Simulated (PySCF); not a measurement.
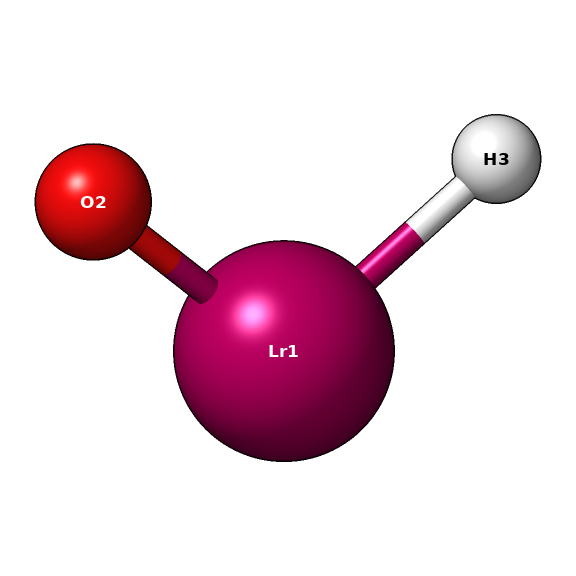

Every bond is drawn as one stick. The species is neutral and a spin singlet. The computed structure is the end point of a PBE0/RSC97/def2-TZVP with core potentials optimisation. Computed with PBE0/RSC97/def2-TZVP, core potentials on Lr (PySCF 2.14.0).

List the Mayer bond orders of Lr1–O2, Lr1–H3.

| bond | Mayer order | length (Å) |
| --- | --- | --- |
| Lr1–O2 | 2.03 | 1.827 |
| Lr1–H3 | 0.97 | 1.921 |

The search tried a few shapes and spins; others may lie lower.

Time and hardware: the PySCF run behind this (3 atoms in its input) needed 88 s of wall time on 2 threads of Arm Neoverse V2. The host was shared with other jobs.
